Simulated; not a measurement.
# SiH4O (SMILES [H][Si]([H])([H])O): the energy, rung by rung

SiH4O has 6 atoms, charge 0, and is taken as a singlet. SMILES: `[H][Si]([H])([H])O`. Geometry: relaxed at GFN2-xTB.

```xyz
6

Si   -0.0599   -0.1150   -0.4079
O    -0.0595   -0.0919    1.2171
H     0.3273    0.6209    1.7173
H     1.3132   -0.1128   -0.9169
H    -0.7604    1.0584   -0.9332
H    -0.7606   -1.3597   -0.6764
```

Quantity: the energy change with the Si1–O2 bond stretched from 1.625 to 3.250 Å, in eV. The values are calculated.

| level | kind | program | value (eV) | less FCI/STO-3G | CPU time (all runs) |
| --- | --- | --- | --- | --- | --- |
| SVWN5/STO-3G (restricted) | LDA | unnamed code | 6.08 | +2.05 | 1.1 s |
| BLYP/STO-3G (restricted) | GGA | unnamed code | 5.44 | +1.41 | 1.6 s |
| revPBE/STO-3G (restricted) | GGA | unnamed code | 5.39 | +1.36 | 2.1 s |
| B3LYP/STO-3G (restricted) | global hybrid | unnamed code | 6.23 | +2.20 | 1.8 s |
| HSE06/STO-3G (restricted) | range-separated hybrid | unnamed code | 6.47 | +2.44 | 2.2 s |
| B2PLYP/STO-3G (restricted) | double hybrid | unnamed code | 5.81 | +1.78 | 3.1 s |
| CCSD/STO-3G (restricted) | coupled cluster or CI | unnamed code | 4.11 | +0.08 | 0.35 s |
| CCSDTQ/STO-3G (restricted) | coupled cluster or CI | unnamed code | 4.03 | 0.00 | 12 s |
| FCI/STO-3G | exact in the basis | unnamed code | 4.03 | 0.00 | 9.9 s |

FCI/STO-3G is exact within its basis and frozen core, so for wave-function methods in that basis the difference is their error; functionals converge differently with the basis, so for them it is only a difference. The first shape isn't each level's own minimum. The values span 4.03 to 6.47 eV. All rows use very small basis sets, so even the best lies far from the true value. CPU times are rough (shared hosts): they show what a rung costs within a factor of a few.

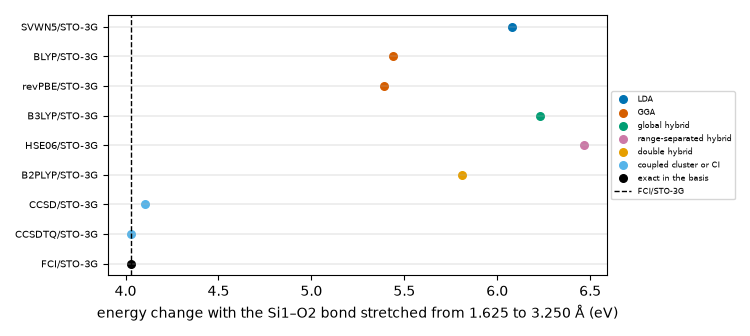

The values of the table, level by level.

Hardware used for the timed run behind this: one thread of Intel Xeon Platinum 8488C (Sapphire Rapids). The machine was shared, and the program was a development build.
